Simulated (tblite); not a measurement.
# C$_{2}$H$_{8}$FGaO: molecular dynamics

- system: C$_{2}$H$_{8}$FGaO
- method: GFN2-xTB Langevin dynamics, gas phase (tblite 0.8.0)

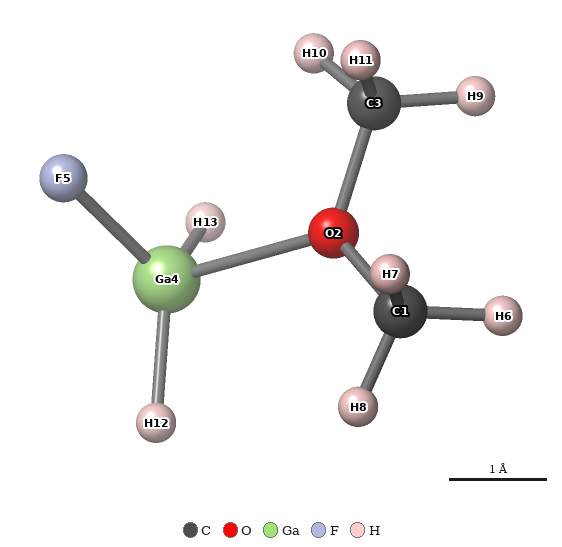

Figure 1. The starting structure (ball-and-stick view, seen at a tilt; atoms are numbered from 1 in the order of the input). Sticks mark near contacts.

### Results in brief

| quantity | value |
| --- | --- |
| outcome | finished |
| mean temperature over the second half | 416 K |
| trajectory | 41 frames kept, 1000 fs |
| hardware | 1 CPU thread, shared host |
| wall time | 24 s |
| peak memory | 0.19 GiB |

### Input
```
{"job": {"kind": "md", "xc": "GFN2-xTB", "basis": "xTB", "temperature": 300, "steps": 2000, "every": 50}, "charge": 0, "multiplicity": 1}
C     -0.878895    -1.118173    -0.645180
O     -0.171138    -0.097964     0.030914
C     -0.870227     1.130612     0.101754
Ga     1.858678    -0.107004     0.663886
F      2.407056     1.062225    -0.513562
H     -1.802026    -1.361787    -0.108289
H     -1.119726    -0.811237    -1.667566
H     -0.225808    -1.990728    -0.671253
H     -1.801513     1.011674     0.665103
H     -0.211181     1.832686     0.616100
H     -1.089327     1.508607    -0.901340
H      2.208538    -1.569292     0.351659
H      1.691180     0.510867     2.060046
```

The first line tells a small driver script what to run in tblite; the rest is the geometry in Å.

Launch command:
```bash
OMP_NUM_THREADS=1 python <driver script> task.json out
```

### Output
```
t/fs     T/K      E/eV
    0.0   250.0   -501.53259
   25.0   218.5   -501.23758
   50.0   192.6   -501.13013
   75.0   265.2   -501.06968
  100.0   378.6   -501.08154
  125.0   267.7   -500.85886
  150.0   321.9   -501.03709
  175.0   397.0   -501.21210
  200.0   249.7   -500.91032
  225.0   316.3   -501.03930
  250.0   316.8   -500.85461
  275.0   453.1   -500.91822
  300.0   507.7   -500.90106
  325.0   477.3   -501.11624
  350.0   581.3   -501.00142
  375.0   527.1   -500.72669
  400.0   373.9   -500.42712
  425.0   378.6   -500.85006
  450.0   428.8   -501.11684
  475.0   268.9   -501.00323
  500.0   415.0   -501.02411
  525.0   348.3   -500.97294
  550.0   275.2   -500.82218
  575.0   380.1   -500.87929
  600.0   446.0   -501.07526
  625.0   386.0   -500.97014
  650.0   227.1   -500.90612
  675.0   387.7   -500.88511
  700.0   448.2   -500.87263
  725.0   354.3   -500.85564
  750.0   501.9   -501.07895
  775.0   468.7   -500.98780
  800.0   406.9   -500.91831
  825.0   469.8   -501.02403
  850.0   469.1   -500.82572
  875.0   629.0   -500.82725
  900.0   580.1   -500.89697
  925.0   345.9   -500.70679
  950.0   445.5   -500.86821
  975.0   500.2   -501.08026
 1000.0   247.0   -500.52255
```

### Trajectory as extended XYZ (Å, eV, eV/Å), 16 of the 41 frames kept, from step=0 to step=40
```
13
Properties=species:S:1:pos:R:3:forces:R:3 step=0 time_fs=0.0 energy=-501.53259 temperature=250.0
C    -0.8789   -1.1182   -0.6452   -0.0054  -0.0033  -0.0008
O    -0.1711   -0.0980    0.0309   -0.0036  -0.0020  -0.0002
C    -0.8702    1.1306    0.1018   -0.0030   0.0037  -0.0026
Ga    1.8587   -0.1070    0.6639   -0.0032   0.0065  -0.0033
F     2.4071    1.0622   -0.5136   -0.0021  -0.0059   0.0011
H    -1.8020   -1.3618   -0.1083    0.0014  -0.0061  -0.0013
H    -1.1197   -0.8112   -1.6676    0.0060  -0.0037  -0.0007
H    -0.2258   -1.9907   -0.6713    0.0002   0.0072   0.0013
H    -1.8015    1.0117    0.6651    0.0024   0.0022   0.0036
H    -0.2112    1.8327    0.6161    0.0025   0.0012  -0.0014
H    -1.0893    1.5086   -0.9013   -0.0017   0.0056   0.0012
H     2.2085   -1.5693    0.3517    0.0061  -0.0049  -0.0010
H     1.6912    0.5109    2.0600    0.0005  -0.0006   0.0041
13
Properties=species:S:1:pos:R:3:forces:R:3 step=3 time_fs=75.0 energy=-501.06968 temperature=265.2
C    -0.7820   -1.1635   -0.7053    0.5293  -1.2914   1.1323
O    -0.0772   -0.1010   -0.0073   -1.3398  -2.4431  -1.0551
C    -0.9397    0.9764    0.1327    0.3950   1.1622  -0.6884
Ga    1.8548   -0.0755    0.6781   -0.0213   1.2353   0.6321
F     2.3322    1.1172   -0.5118    0.0782  -0.0173  -0.0810
H    -1.7615   -1.3888   -0.2474    0.0900   0.6934  -0.1915
H    -0.8486   -1.0655   -1.7778   -0.1066   0.7150  -0.2214
H    -0.2666   -2.1247   -0.5546    0.5281   0.3150   0.0958
H    -1.8241    0.7659    0.7533    0.5301   0.1352   0.3522
H    -0.1790    1.7056    0.5053   -1.3410   0.3139  -0.0294
H    -1.3497    1.2204   -0.8801    0.4265   0.3956   0.5873
H     2.2032   -1.4769    0.3862    0.2359  -0.7539  -0.0706
H     1.7372    0.7202    2.0625   -0.0043  -0.4599  -0.4623
13
Properties=species:S:1:pos:R:3:forces:R:3 step=5 time_fs=125.0 energy=-500.85886 temperature=267.7
C    -0.6068   -1.2694   -0.6758    0.5082  -2.4513  -0.9277
O    -0.1355   -0.1695   -0.0188   -0.8277   1.5677   0.3131
C    -0.9925    1.0474    0.0743   -0.3308  -3.4112   0.7459
Ga    1.7984   -0.0573    0.6836    1.1783  -0.2916  -1.1486
F     2.4610    1.1682   -0.4900   -0.3675  -0.3306   0.4196
H    -1.3705   -1.9086   -0.2559   -0.9972   0.6393   0.8831
H    -0.8261   -1.2214   -1.7357   -0.1837   0.9711  -0.3869
H     0.2143   -1.9964   -0.6568    0.6452   0.1122   0.0058
H    -1.8252    0.8065    0.7692    0.4891   0.3258  -0.0539
H    -0.2814    1.7118    0.4415    0.6698   1.6010   0.5268
H    -1.4225    1.2386   -0.8667   -0.1595   0.5493  -1.2309
H     2.5164   -1.4631    0.2135   -0.5657   0.6952   0.4811
H     1.5681    0.5967    2.0178   -0.0587   0.0230   0.3727
13
Properties=species:S:1:pos:R:3:forces:R:3 step=8 time_fs=200.0 energy=-500.91032 temperature=249.7
C    -0.7364   -1.4273   -0.8030    0.1859  -0.6125   1.0268
O    -0.1921   -0.1947   -0.2772    1.9638  -2.7542   0.1335
C    -0.9963    0.8784   -0.3182   -0.7779   2.7491   0.0325
Ga    1.8041    0.0018    0.8143    0.3130   0.1966  -0.9267
F     2.6420    1.2067   -0.3639   -0.6257  -0.7064   0.8547
H    -1.6781   -1.6454   -0.2612    0.3788  -0.0702  -0.0043
H    -0.9939   -1.3400   -1.8349    0.0342   0.2786  -0.8964
H    -0.0263   -2.3242   -0.6943   -0.6805   1.6076   0.1292
H    -2.0157    0.6287   -0.1511   -1.2484  -0.4610   0.6031
H    -0.6899    1.5830    0.5523   -0.2160  -0.6775  -1.6347
H    -1.0433    1.3585   -1.3384    0.6266   0.0970   0.8162
H     2.1629   -1.4780    0.4074    0.0086   0.3105   0.1730
H     1.4190    0.4628    2.2619    0.0376   0.0426  -0.3067
13
Properties=species:S:1:pos:R:3:forces:R:3 step=11 time_fs=275.0 energy=-500.91822 temperature=453.1
C    -0.4880   -1.2027   -1.0927    0.1302  -2.0361  -1.9122
O    -0.2878   -0.1969   -0.2216    0.6892   1.9983   1.6306
C    -0.9516    1.0718   -0.4884   -2.0648  -2.6474   1.6221
Ga    1.7392   -0.0239    0.8902    0.6578   0.3697  -0.5040
F     2.6852    0.9479   -0.3118   -0.3980  -0.3017   0.1418
H    -1.5144   -1.4080   -1.2962   -1.4538  -0.1617   0.4382
H    -0.1309   -1.0299   -2.1200    0.7354   0.2573   0.1336
H    -0.0460   -2.1571   -0.7216    0.0193   0.7683  -0.0346
H    -2.0949    0.9178   -0.2344    1.8160   0.3524  -0.6041
H    -0.5315    1.7348    0.2190    0.4236   0.8747   0.5468
H    -0.8035    1.3382   -1.4833    0.1506   0.6287  -1.5712
H     2.4166   -1.4460    0.8733   -0.4424   0.2684   0.1264
H     1.5411    1.0543    1.9945   -0.2631  -0.3710  -0.0134
13
Properties=species:S:1:pos:R:3:forces:R:3 step=13 time_fs=325.0 energy=-501.11624 temperature=477.3
C    -0.3119   -1.1430   -1.1192    0.1941   0.5737  -0.3165
O     0.0525    0.0106   -0.3211   -1.2444  -1.3311  -0.1201
C    -0.9104    1.0424   -0.4194    2.8782   1.9351  -0.4183
Ga    1.6228   -0.0036    0.9230    1.0305   0.4231  -0.1040
F     2.6759    0.6610   -0.4052   -0.3179  -0.0192   0.4647
H    -1.3869   -1.4413   -1.1080    0.6531   0.4692   0.4383
H    -0.0432   -0.8778   -2.1440   -0.0740  -0.2311  -0.2032
H     0.3114   -1.9708   -0.7937    0.0643  -0.0599   0.1004
H    -1.8579    0.6600   -0.2336   -1.7757  -0.3738   0.0829
H    -0.6007    1.7866    0.3718   -0.4349  -0.5384  -0.6297
H    -0.7496    1.5566   -1.4212   -0.6726  -0.5222   0.9361
H     2.1491   -1.4653    0.9842   -0.3375   0.1505   0.2173
H     1.2877    1.0463    2.0843    0.0368  -0.4759  -0.4480
13
Properties=species:S:1:pos:R:3:forces:R:3 step=16 time_fs=400.0 energy=-500.42712 temperature=373.9
C    -0.1850   -1.0834   -1.4367   -0.6361   1.0727  -0.7302
O    -0.1466   -0.0395   -0.4518    0.0793   1.6024  -1.1279
C    -0.7672    1.2696   -0.8665   -1.7367  -2.9622   0.0910
Ga    1.6280   -0.0509    1.0926    1.2215   0.0356  -0.6396
F     2.5735    0.6450   -0.3380   -0.4532  -0.1608   0.6110
H    -0.6482   -1.8894   -0.8752   -0.4211  -0.4136  -0.6643
H    -0.7375   -0.6699   -2.3724    0.5491  -1.1046   1.5675
H     0.8054   -1.4091   -1.7722    0.0954   0.3136   0.2297
H    -1.8882    1.0694   -0.5830    1.7874   1.0167  -0.3757
H    -0.2256    1.9785   -0.3256    0.2890   1.1464   1.1767
H    -0.7136    1.5717   -1.9289    0.2371  -0.8165   0.3689
H     2.4921   -1.3831    1.4285   -0.6394   0.1940  -0.2541
H     1.4530    0.9209    2.3071   -0.3724   0.0763  -0.2530
13
Properties=species:S:1:pos:R:3:forces:R:3 step=19 time_fs=475.0 energy=-501.00323 temperature=268.9
C    -0.1426   -0.9573   -1.4246    1.4250   1.5698  -0.9487
O    -0.1148   -0.0055   -0.3335   -0.7671  -0.9669   0.6213
C    -0.3649    1.3572   -0.6632    2.6095  -0.4212  -0.6997
Ga    1.5256   -0.1226    1.0101    0.9379  -1.0716  -1.1981
F     2.5702    0.7230   -0.2722   -0.3776  -0.3642   0.5634
H     0.1130   -1.9629   -1.0793   -0.2377   0.3524   0.2949
H    -1.1048   -0.9405   -1.9901    0.6635   0.0929   0.5303
H     0.7417   -0.5990   -2.0735   -1.2980  -0.7514   0.2387
H    -1.2645    1.4058   -1.2156   -0.8326   0.4277  -0.6219
H    -0.3606    1.9383    0.2432   -0.3590   0.0138   0.5058
H     0.5734    1.7214   -1.2156   -1.3643  -0.1741   0.0984
H     1.7801   -1.7867    0.9188   -0.2135   1.1121   0.2220
H     1.3619    0.8046    2.1692   -0.1862   0.1808   0.3936
13
Properties=species:S:1:pos:R:3:forces:R:3 step=21 time_fs=525.0 energy=-500.97294 temperature=348.3
C     0.0269   -0.9095   -1.4298    0.6246   0.2549   0.9786
O    -0.1243   -0.0134   -0.2747    0.4718  -0.9357  -1.1347
C    -0.2636    1.3301   -0.6163   -1.2266   0.9846   0.5128
Ga    1.4892   -0.1332    0.9546    0.0934   0.6776   0.7620
F     2.5300    0.7492   -0.1632    0.0725   0.1048   0.1169
H     1.0130   -1.4035   -1.5370   -0.1311   0.2023   0.7999
H    -0.7261   -1.6160   -1.1825   -0.6114  -0.9930  -0.5638
H    -0.0617   -0.4276   -2.3776   -0.7257   0.6228  -0.4187
H    -1.2120    1.4776   -1.2432    1.2781   0.0116   0.6674
H    -0.3660    1.8581    0.3758   -0.1340  -0.2519  -0.8717
H     0.6551    1.6985   -1.0588   -0.1325   0.3109  -0.5248
H     1.8562   -1.5551    0.8112    0.1748  -0.8452   0.0922
H     0.9320    0.5835    2.2540    0.2461  -0.1438  -0.4161
13
Properties=species:S:1:pos:R:3:forces:R:3 step=24 time_fs=600.0 energy=-501.07526 temperature=446.0
C     0.0102   -0.9955   -1.6054   -1.2199  -2.3083   0.1467
O    -0.1276   -0.1284   -0.5081   -0.1681  -0.4583   0.6657
C    -0.4354    1.1999   -0.9503    1.2413  -1.6268  -0.5610
Ga    1.5270   -0.0270    1.1153    0.2054  -0.3935  -0.1055
F     2.5447    0.6141   -0.1725    0.0110  -0.0024   0.0617
H     0.9466   -0.8177   -2.0957    0.5561  -0.0510  -0.3953
H    -0.0401   -2.1210   -1.2340    0.2561   2.1453  -0.4569
H    -0.8398   -0.8954   -2.3471    0.6924   0.1026   0.7717
H    -1.4545    1.1557   -1.2604   -0.7744   0.5566  -0.3469
H    -0.2285    1.8248   -0.1167   -0.0057   0.7841   0.5359
H     0.2813    1.3351   -1.7728   -0.3902   0.8465   0.0046
H     2.0411   -1.4247    1.6661   -0.2624   0.3281  -0.2793
H     0.9403    1.0506    2.0395   -0.1417   0.0770  -0.0414
13
Properties=species:S:1:pos:R:3:forces:R:3 step=27 time_fs=675.0 energy=-500.88511 temperature=387.7
C    -0.0982   -1.3105   -1.2436   -0.3581   0.3985  -0.0445
O     0.1276   -0.0999   -0.5530    1.3209  -1.7935   1.2989
C    -0.4697    0.9526   -1.1413   -2.3081   1.8834  -0.0169
Ga    1.4707    0.1248    1.0919    1.1735  -1.8550  -0.7791
F     2.7308    0.4410   -0.1775   -0.2576  -0.0834   0.5845
H     0.1700   -1.1415   -2.2761   -0.1897  -0.0863  -0.6600
H     0.5592   -2.1139   -0.9083   -0.3566   0.1130   0.5427
H    -1.1850   -1.4300   -1.0968    0.3014  -1.0032  -0.4372
H    -1.5469    0.6927   -1.5013    1.1893   0.4179   0.8291
H    -0.4993    1.7310   -0.2948   -0.0772  -0.5034  -1.5620
H     0.0466    1.2699   -2.0452    0.2772   0.4196   0.0353
H     1.6183   -1.3394    1.8393   -0.1031   0.8337  -0.4580
H     0.7898    1.2982    1.5676   -0.6120   1.2586   0.6672
13
Properties=species:S:1:pos:R:3:forces:R:3 step=29 time_fs=725.0 energy=-500.85564 temperature=354.3
C     0.1630   -1.3930   -1.1902    2.0925   0.1761  -1.6449
O     0.0051   -0.2007   -0.5301   -0.3342   2.0088   0.8564
C    -0.3320    0.9477   -1.3260   -1.9420  -4.6162  -2.5331
Ga    1.3734    0.1970    1.0634    0.4826   1.3915  -0.4326
F     2.8437    0.3074    0.0386   -0.3776  -0.1464   0.2049
H     0.4991   -1.1724   -2.2543   -0.2252  -0.4534   0.8098
H     1.0495   -1.8295   -0.6927   -0.6466  -0.6889  -0.1761
H    -0.7311   -1.9615   -1.2464   -0.7095  -0.7832   0.2731
H    -1.3931    1.0991   -1.3576   -0.8764   0.1962   0.4454
H     0.1626    1.7416   -1.0175    2.3073   3.5426   1.4105
H    -0.1031    0.6458   -2.3788    0.3079   0.7000   0.4401
H     1.1603   -1.0644    1.7798   -0.0729  -0.8364   0.4837
H     1.0168    1.6708    1.5307   -0.0061  -0.4908  -0.1371
13
Properties=species:S:1:pos:R:3:forces:R:3 step=32 time_fs=800.0 energy=-500.91831 temperature=406.9
C     0.3673   -1.3438   -1.2896   -3.0199   1.3267   0.3149
O     0.1368   -0.0805   -0.5397    0.9390  -1.8875  -1.1943
C    -0.2691    0.8937   -1.4182   -0.3758   2.7292  -0.1142
Ga    1.2930    0.2794    1.0413    0.8539   0.8040   0.4144
F     2.8373   -0.1377    0.2509   -0.2975  -0.0188   0.0874
H     0.9119   -1.1493   -2.1865    0.8898   0.0901  -0.2656
H     0.8345   -1.9618   -0.5564    0.1515  -0.8030   0.0180
H    -0.6994   -1.6624   -1.6892    1.7536   0.0440   1.0872
H    -1.2820    0.5864   -1.7739    0.5079   0.7244  -0.1120
H    -0.2752    1.8941   -0.8062   -0.4228  -1.5515  -0.9384
H     0.4396    1.1367   -2.2766   -0.7194  -0.7180   0.8232
H     0.8790   -0.6722    2.1363   -0.1519  -0.4086   0.1099
H     1.2457    1.8356    1.3279   -0.1084  -0.3311  -0.2306
13
Properties=species:S:1:pos:R:3:forces:R:3 step=35 time_fs=875.0 energy=-500.82725 temperature=629.0
C     0.2680   -1.2764   -1.3370    3.2802   1.3205  -0.6657
O     0.0290   -0.0836   -0.6784   -1.2152   2.6098  -0.3306
C    -0.4063    1.0463   -1.5628    0.1599  -0.3043   3.0876
Ga    1.3886    0.3638    1.0905    0.9613   0.3628  -1.2324
F     2.7054   -0.6284    0.3533   -0.3488   0.1020   0.2786
H     1.1445   -1.1438   -2.1083   -1.4122  -0.3594   1.0747
H     0.6172   -1.8198   -0.5058    0.6540  -1.5121   0.6379
H    -0.5648   -1.6899   -1.7666   -2.0516  -0.9145  -1.1634
H    -1.4463    0.9417   -1.8751    0.1874  -0.1893   0.0148
H    -0.2883    1.9651   -0.8878   -0.1396  -1.0885  -1.0602
H     0.3051    1.0062   -2.3285    0.6670   0.5062  -1.3923
H     0.6236   -0.3527    2.1498   -0.2672  -0.0821   0.3716
H     1.8946    1.8306    0.7135   -0.4753  -0.4512   0.3794
13
Properties=species:S:1:pos:R:3:forces:R:3 step=37 time_fs=925.0 energy=-500.70679 temperature=345.9
C     0.3947   -1.1063   -1.4581   -3.8010  -0.2304   2.0059
O     0.1369    0.1570   -0.7771    0.5437  -0.9007   0.1675
C    -0.4647    1.1662   -1.5320   -1.4514  -0.2353  -1.9169
Ga    1.4071    0.2887    1.0882   -1.2330  -0.2721   0.9863
F     2.5612   -0.7770    0.5006    0.8386  -0.5258  -0.3650
H     0.8475   -0.8933   -2.3518    1.4735   0.1300  -1.9695
H     0.9040   -1.7491   -0.7311    0.0785   0.2347  -0.5002
H    -0.6578   -1.5969   -1.6951    1.6959   0.7253   0.3859
H    -1.5818    0.9077   -1.8151    1.8220  -0.1745   0.0579
H    -0.6613    1.9972   -0.8477    0.9295   0.2403  -0.3938
H     0.1416    1.3621   -2.5548   -1.2416  -0.0094   2.2750
H     0.7109   -0.3712    2.3974    0.1687   0.2457  -0.6383
H     1.5468    1.7583    0.9547    0.1767   0.7722  -0.0947
13
Properties=species:S:1:pos:R:3:forces:R:3 step=40 time_fs=1000.0 energy=-500.52255 temperature=247.0
C     0.3361   -1.0526   -1.5178    0.5393   0.9192  -1.2667
O     0.3805    0.1295   -0.7672   -0.9287   1.2143   0.5979
C    -0.3517    1.2762   -1.1758   -0.7187   0.6475   0.3091
Ga    1.3265    0.2232    1.0033   -1.3029   2.2730   1.1859
F     2.6317   -0.6903    0.5805    1.0897  -1.1173  -0.2080
H     0.4537   -0.7944   -2.6128    0.5999  -0.4430   0.9394
H     1.1140   -1.5695   -0.9845    0.7410  -0.7988  -0.7488
H    -0.5276   -1.6641   -1.4810   -1.4345  -0.2399   0.4862
H    -1.4191    1.2259   -1.1647   -1.2574  -1.1146   0.6249
H    -0.2095    2.1698   -0.5032    0.8624  -0.9998  -0.7091
H    -0.2220    1.4599   -2.2184    1.1341   0.5472  -0.8368
H     0.2808    0.1965    2.2481    0.3782  -0.5988  -0.4373
H     1.6105    1.7821    0.7533    0.2977  -0.2891   0.0632
```

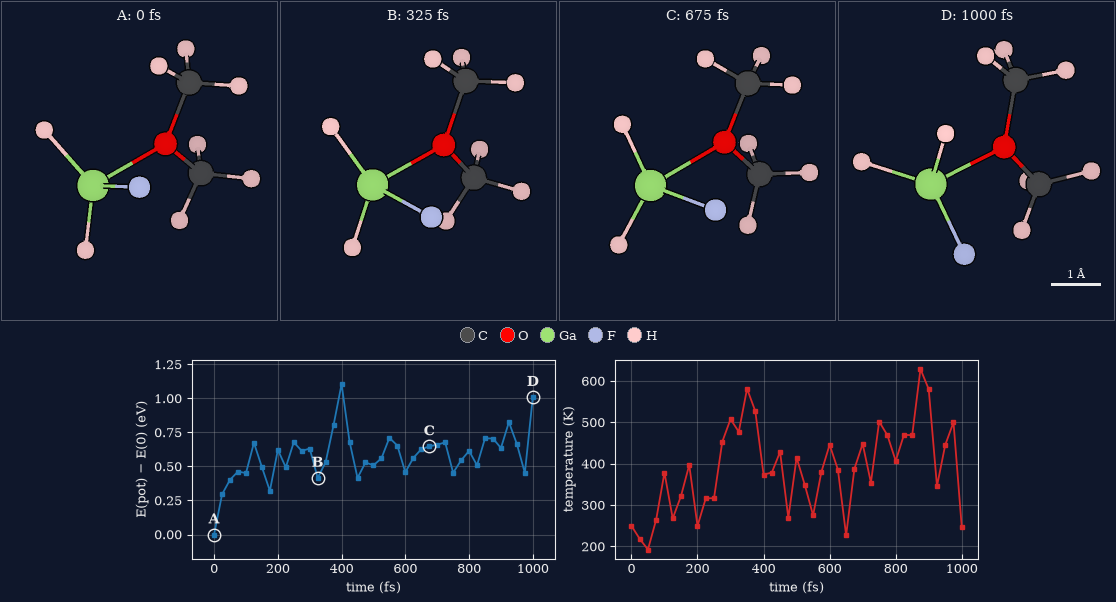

Figure 2. Frames of the molecular dynamics (ball-and-stick, seen at a tilt) above the curves, on which the letters mark them. The trajectory kept here has 41 frames over 1000 fs. The temperature starts at 250 K, ranges from 193 to 629 K and averages 416 K over the second half. The potential energy ends 1.010 eV above its first value. After an unweighted best fit of the last frame on the first, the root-mean-square displacement is 1.17 Å, and H6 has moved furthest (1.90 Å).
